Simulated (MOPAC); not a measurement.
CH4ClOSi: energy and gradient calculation

CH4ClOSi, multiplicity 2, SMILES CO[SiH]Cl, computed with PM6-D3H4X, unrestricted, dispersion D3H4X (MOPAC 23.2.5).

The geometry comes from this level: GFN2-xTB.

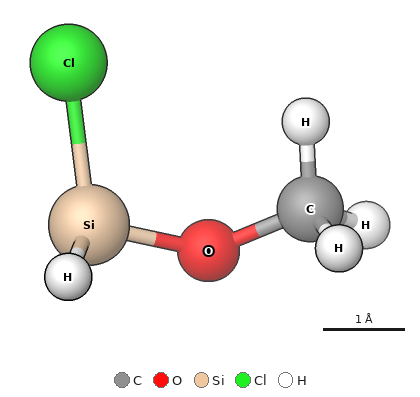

*The structure (ball-and-stick view, seen at a tilt).*

Results in brief

| quantity | value |
| --- | --- |
| outcome | converged |
| heat of formation | −58.19 kcal/mol |
| basis functions | 30 |
| ⟨S²⟩ | 0.753 |
| dipole moment | 2.14 D |
| hardware | 1 thread of Arm Neoverse N1, 54 GiB of memory available, shared host |
| peak memory | 0.12 GiB |

Remarks

MOPAC's energies along a path are heats of formation.

Input (job.mop)
```
PM6-D3H4X 1SCF BONDS UHF GRADIENTS AUX(PRECISION=6) THREADS=1
job CH4ClOSi

C
O 1 r2
Si 2 r3 1 a3
Cl 3 r4 2 a4 1 d4
H 1 r5 2 a5 3 d5
H 1 r6 5 a6 2 d6
H 1 r7 5 a7 6 d7
H 3 r8 2 a8 1 d8

r2 1.408933
r3 1.614405
a3 130.726740
r4 2.035623
a4 110.467390
d4 43.991350
r5 1.089457
a5 107.686090
d5 -161.353380
r6 1.091670
a6 109.501420
d6 -120.755300
r7 1.092822
a7 109.463380
d7 -119.621870
r8 1.454410
a8 112.626060
d8 -76.707830
```

Launched with:
```bash
mopac job.mop
```

The program's output
```
MOPAC v23.2.5
PM6-D3H4X CALCULATION RESULTS

 *  PM6-D3H4   - CORRECT DISPERSION AND HYDROGEN BOND TERMS USING THE D3H4 METHOD
 *  UHF        - UNRESTRICTED HARTREE-FOCK CALCULATION
 *  1SCF       - DO 1 SCF AND THEN STOP
 *  THREADS=1  - MULTI-THREADING NOT USED
 *  AUX        - OUTPUT AUXILIARY INFORMATION
 *  GRADIENTS  - ALL GRADIENTS TO BE PRINTED
 *  BONDS      - FINAL BOND-ORDER MATRIX TO BE PRINTED
PM6-D3H4X 1SCF BONDS UHF GRADIENTS AUX(PRECISION=6) THREADS=1 SYMMETRY
 job CH4ClOSi

  ATOM    CHEMICAL      BOND LENGTH      BOND ANGLE     TWIST ANGLE
 NUMBER    SYMBOL       (ANGSTROMS)      (DEGREES)       (DEGREES)
   (I)                     NA:I           NB:NA:I       NC:NB:NA:I       NA    NB    NC
     1       C          0.00000000       0.0000000       0.0000000        0     0     0
     2       O          1.40893300  *    0.0000000       0.0000000        1     0     0
     3      Si          1.61440500  *  130.7267400  *    0.0000000        2     1     0
     4      Cl          2.03562300  *  110.4673900  *   43.9913500  *     3     2     1
     5       H          1.08945700  *  107.6860900  * -161.3533800  *     1     2     3
     6       H          1.09167000  *  109.5014200  * -120.7553000  *     1     5     2
     7       H          1.09282200  *  109.4633800  * -119.6218700  *     1     5     6
     8       H          1.45441000  *  112.6260600  *  -76.7078300  *     3     2     1

          CARTESIAN COORDINATES

    NO.       ATOM           X           Y           Z

     1         C          0.0000      0.0000      0.0000
     2         O          1.4089      0.0000      0.0000
     3        Si          2.4623      1.2234      0.0000
     4        Cl          1.8869      2.6581      1.3246
     5         H         -0.3310     -0.9835      0.3319
     6         H         -0.3906      0.7632      0.6758
     7         H         -0.3746      0.1889     -1.0091
     8         H          2.5934      1.8489     -1.3065

           Empirical Formula: C H4 O Si Cl  =     8 atoms

      MOLECULAR POINT GROUP   :   C1

          UHF CALCULATION, NO. OF ALPHA ELECTRONS =   13
                           NO. OF BETA  ELECTRONS =   12

 -------------------------------------------------------------------------------
 PM6-D3H4X 1SCF BONDS UHF GRADIENTS AUX(PRECISION=6) THREADS=1 SYMMETRY
 job CH4ClOSi

     1SCF WAS SPECIFIED, SO BFGS WAS NOT USED
     SCF FIELD WAS ACHIEVED

                              PM6-D3H4X CALCULATION

          FINAL HEAT OF FORMATION =        -58.19116 KCAL/MOL =    -243.47182 KJ/MOL

          COSMO AREA              =        122.12 SQUARE ANGSTROMS
          COSMO VOLUME            =        112.97 CUBIC ANGSTROMS

          GRADIENT NORM           =         50.56764          =       17.87836 PER ATOM
          IONIZATION POTENTIAL    =          7.252971 EV
          ALPHA SOMO LUMO (EV)    =         -7.253 -0.273
          BETA  SOMO LUMO (EV)    =        -11.311 -1.192
          NO. OF ALPHA ELECTRONS  =         13
          NO. OF BETA  ELECTRONS  =         12
          MOLECULAR WEIGHT        =         95.5805         POINT GROUP:  C1

          MOLECULAR DIMENSIONS (Angstroms)

            Atom       Atom       Distance
            H     8    H     5     4.38845
           Cl     4    H     7     3.41860
            H     6    O     2     1.77704

          SCF CALCULATIONS        =          1

          WALL-CLOCK TIME         =      0.023 SECONDS
          COMPUTATION TIME        =      0.023 SECONDS

          LARGEST ATOMIC GRADIENTS

          Atom     Label                     Cartesian Gradients           Cartesian Coordinates       |Gradient|
                                           X          Y          Z        X          Y          Z

             3      Si                 -23.110    -22.085      0.000    2.46226    1.22344    0.00000     31.966
             5       H                 -19.366      0.978      0.303   -0.33098   -0.98348    0.33187     19.393
             7       H                 -17.116     -3.100      8.001   -0.37460    0.18893   -1.00908     19.147
             6       H                 -18.350     -2.103      1.071   -0.39064    0.76320    0.67577     18.502
             2       O                 -14.521      0.000      0.000    1.40893    0.00000    0.00000     14.521
             4      Cl                  -6.163    -10.407     -6.511    1.88688    2.65808    1.32459     13.736
             8       H                  -0.974      0.767      7.012    2.59341    1.84886   -1.30651      7.120

       FINAL  POINT  AND  DERIVATIVES

   PARAMETER     ATOM    TYPE            VALUE        GRADIENT
      1          2  O    BOND            1.408933    -14.520608  KCAL/ANGSTROM
      2          3 Si    BOND            1.614405    -23.110353  KCAL/ANGSTROM
      3          3 Si    ANGLE         130.726740    -22.085271  KCAL/RADIAN
      4          4 Cl    BOND            2.035623     -6.162925  KCAL/ANGSTROM
      5          4 Cl    ANGLE         110.467390    -10.407341  KCAL/RADIAN
      6          4 Cl    DIHEDRAL       43.991350     -6.510950  KCAL/RADIAN
      7          5  H    BOND            1.089457    -19.366353  KCAL/ANGSTROM
      8          5  H    ANGLE         107.686090      0.977768  KCAL/RADIAN
      9          5  H    DIHEDRAL     -161.353380      0.303264  KCAL/RADIAN
     10          6  H    BOND            1.091670    -18.350462  KCAL/ANGSTROM
     11          6  H    ANGLE         109.501420     -2.102728  KCAL/RADIAN
     12          6  H    DIHEDRAL     -120.755300      1.070811  KCAL/RADIAN
     13          7  H    BOND            1.092822    -17.116446  KCAL/ANGSTROM
     14          7  H    ANGLE         109.463380     -3.100009  KCAL/RADIAN
     15          7  H    DIHEDRAL     -119.621870      8.000674  KCAL/RADIAN
     16          8  H    BOND            1.454410     -0.973795  KCAL/ANGSTROM
     17          8  H    ANGLE         112.626060      0.767230  KCAL/RADIAN
     18          8  H    DIHEDRAL      -76.707830      7.011537  KCAL/RADIAN

  ATOM    CHEMICAL      BOND LENGTH      BOND ANGLE     TWIST ANGLE
 NUMBER    SYMBOL       (ANGSTROMS)      (DEGREES)       (DEGREES)
   (I)                     NA:I           NB:NA:I       NC:NB:NA:I       NA    NB    NC
     1       C          0.00000000       0.0000000       0.0000000        0     0     0
     2       O          1.40893300  *    0.0000000       0.0000000        1     0     0
     3      Si          1.61440500  *  130.7267400  *    0.0000000        2     1     0
     4      Cl          2.03562300  *  110.4673900  *   43.9913500  *     3     2     1
     5       H          1.08945700  *  107.6860900  * -161.3533800  *     1     2     3
     6       H          1.09167000  *  109.5014200  * -120.7553000  *     1     5     2
     7       H          1.09282200  *  109.4633800  * -119.6218700  *     1     5     6
     8       H          1.45441000  *  112.6260600  *  -76.7078300  *     3     2     1

                             CARTESIAN COORDINATES

   1    C        0.000000000     0.000000000     0.000000000
   2    O        1.408933000     0.000000000     0.000000000
   3   Si        2.462255021     1.223444410     0.000000000
   4   Cl        1.886881686     2.658078253     1.324587581
   5    H       -0.330978964    -0.983479881     0.331868654
   6    H       -0.390637984     0.763202164     0.675772011
   7    H       -0.374604733     0.188933917    -1.009076406
   8    H        2.593414620     1.848859485    -1.306507402

           Empirical Formula: C H4 O Si Cl  =     8 atoms

      MOLECULAR POINT GROUP   :   C1

          ALPHA EIGENVALUES
 -30.54419 -26.38023 -25.33803 -18.88347 -16.52413 -16.47983 -15.54072 -13.00431
 -12.13565 -11.83211 -11.76424 -11.50371  -7.25297  -0.27334  -0.11909   1.05069
   1.16457   1.50208   2.08391   2.88348   4.04740   4.78351   4.94543   5.06538
   5.60708  89.42785  89.50941  89.57138  89.87889  89.88263

           BETA EIGENVALUES
 -30.49498 -26.01846 -25.24789 -18.73279 -16.47225 -16.40835 -15.29342 -12.67010
 -12.09736 -11.73454 -11.61514 -11.31089  -1.19216   0.09606   0.20928   1.20100
   1.23516   1.78056   2.19700   3.04167   4.43377   4.90874   4.96410   5.15899
   5.68673  89.52058  89.58583  89.65889  89.92078  89.92643

              NET ATOMIC CHARGES AND DIPOLE CONTRIBUTIONS

  ATOM NO.   TYPE          CHARGE      No. of ELECS.   s-Pop       p-Pop       d-Pop
    1          C          -0.124767        4.1248     1.08347     3.04129
    2          O          -0.458328        6.4583     1.67281     4.78552
    3         Si           0.355123        3.6449     1.33984     1.41282     0.89221
    4         Cl          -0.213655        7.2137     1.99313     5.21840     0.00212
    5          H           0.147752        0.8522     0.85225
    6          H           0.138274        0.8617     0.86173
    7          H           0.135559        0.8644     0.86444
    8          H           0.020041        0.9800     0.97996
 DIPOLE           X         Y         Z       TOTAL
 POINT-CHG.    -1.327    -0.531    -1.458     2.041
 HYBRID        -0.384     0.058     0.256     0.465
 SUM           -1.711    -0.473    -1.202     2.144

          ATOMIC ORBITAL ELECTRON POPULATIONS

     Atom    s        px        py        pz      x^2-y^2     xz        z^2       yz        xy
    1  C   1.08347   0.74620   1.15185   1.14325
    2  O   1.67281   1.29691   1.71735   1.77126
    3 Si   1.33984   0.39019   0.41519   0.60744   0.15445   0.09884   0.18175   0.24358   0.21359
    4 Cl   1.99313   1.83155   1.67250   1.71436   0.00035   0.00023   0.00033   0.00087   0.00034
    5  H   0.85225
    6  H   0.86173
    7  H   0.86444
    8  H   0.97996

                    (SZ)    =    0.500000
                    (S**2)  =    0.753500

          ATOMIC ORBITAL SPIN POPULATIONS

    Atom   Total    s     px     py     pz   x^2-y^2  xz     z^2    yz     xy
         Atomic
    1  C  0.0298  0.003  0.024  0.002  0.001
    2  O  0.0154  0.012 -0.002  0.006  0.001
    3 Si  0.7681  0.272  0.162  0.099  0.077  0.044  0.028  0.031  0.001  0.055
    4 Cl  0.0778  0.001  0.021  0.060 -0.005  0.000  0.000  0.000  0.000  0.000
    5  H -0.0004 -0.000
    6  H -0.0017 -0.002
    7  H -0.0006 -0.001
    8  H  0.1115  0.111

          BONDING CONTRIBUTION OF EACH ALPHA M.O.

  0.6949  0.0552  0.8131  0.7296  0.7835  0.7306  0.7511  0.7429  0.5835  0.3793
  0.5025  0.3380  0.2793 -0.4014 -0.2613 -0.3086 -0.3495 -0.4182 -0.4245 -0.6421
 -0.9163 -0.8252 -0.9876 -0.9197 -0.9253 -0.0024 -0.0005 -0.0007 -0.0001 -0.0001

          BONDING CONTRIBUTION OF EACH BETA  M.O.

  0.7207  0.0712  0.8304  0.8171  0.7683  0.7562  0.8357  0.7947  0.5904  0.2844
  0.5371  0.4944 -0.4629 -0.2844 -0.2573 -0.2050 -0.3518 -0.3990 -0.4037 -0.6456
 -0.8239 -0.9296 -0.9822 -0.8693 -0.8827 -0.0018 -0.0006 -0.0006 -0.0001 -0.0001

            (VALENCIES)   BOND ORDERS

     1  C     (3.846)     7  H 0.988     5  H 0.987     6  H 0.987     2  O 0.895     3 Si 0.043

     2  O     (2.275)     3 Si 1.353     1  C 0.895     4 Cl 0.021

     3 Si     (4.241)     2  O 1.353     4 Cl 1.174     8  H 0.915     1  C 0.043

     4 Cl     (1.261)     3 Si 1.174     2  O 0.021     8  H 0.014

     5  H     (0.978)     1  C 0.987

     6  H     (0.981)     1  C 0.987

     7  H     (0.982)     1  C 0.988

     8  H     (1.000)     3 Si 0.915     4 Cl 0.014

 *                    *
 * JOB ENDED NORMALLY *
 *                    *

 TOTAL JOB TIME:             0.04 SECONDS

 == MOPAC DONE ==
```
